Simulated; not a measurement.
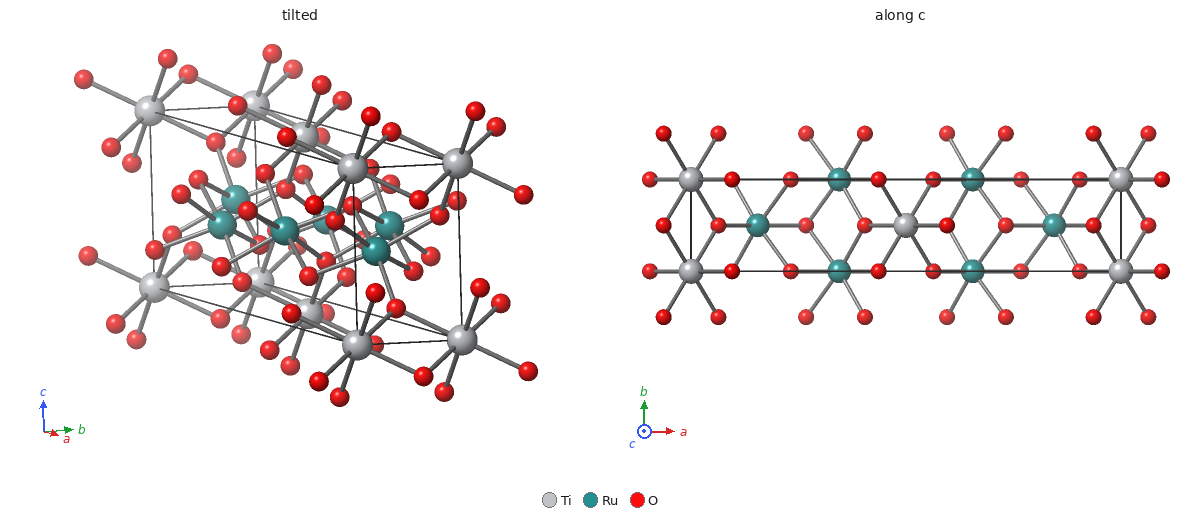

Ball-and-stick drawing of the structure, looking slightly off an axis and along the c axis. The conventional unit cell is drawn as a box. Some atoms of the next cells are drawn as well.

TiRu2O6, space group C2/m (No. 12), a = 14.324 Å, b = 3.050 Å, c = 4.764 Å, α = 90.00°, β = 93.90°, γ = 90.00°. Its origin is a structure type filled with these elements by a generator (whether the compound takes this form wasn't checked). Earlier steps of the study may have refined or changed the cell and positions. It was run through an electronic-structure code as a DFT input.

This one geometry was computed with an electronic-structure code (DFT, plane waves, PAW) at three levels of theory: PBE+U (U_eff = 4.00 eV on Ti d), PBE and r2SCAN.

### Which level gives the highest pressure at this volume, and what does that say about its equilibrium volume?

Highest: PBE+U (U_eff = 4.00 eV on Ti d) (1.2 GPa), which points to the largest equilibrium volume. Lowest, with the smallest volume: r2SCAN (-5.2 GPa). Levels within 0.5 GPa of each other can't be told apart.

### How does the band gap change with the level of theory?

All levels give a metal.

### Collect the results in a table.

| level | cutoff (eV) | k-mesh of the run's cell | gap (eV) | pressure (GPa) |
| --- | --- | --- | --- | --- |
| PBE+U (U_eff = 4.00 eV on Ti d) | 420 | 12×12×8 | metal | 1.2 |
| PBE | 420 | 12×12×8 | metal | 0.0 |
| r2SCAN | 500 | 12×12×8 | metal | -5.2 |

Gaps are taken on the k-mesh, the band path or extra points of each run.

Wall time of the runs with 9 atoms in the input: PBE single point, 89 s; PBE+U single point, 1.8 min; r2SCAN single point, 2.7 min. They ran on 4 threads of Arm Neoverse V2. Launch command: `dft run input.yaml --threads 4 --pin off --max-ram 8192MiB --backend cpu --events-out ev --progress --plain --runs-dir out`. The times give a sense of scale, and aren't a controlled comparison. The hosts were shared, so the times are rough. The program was a development build.
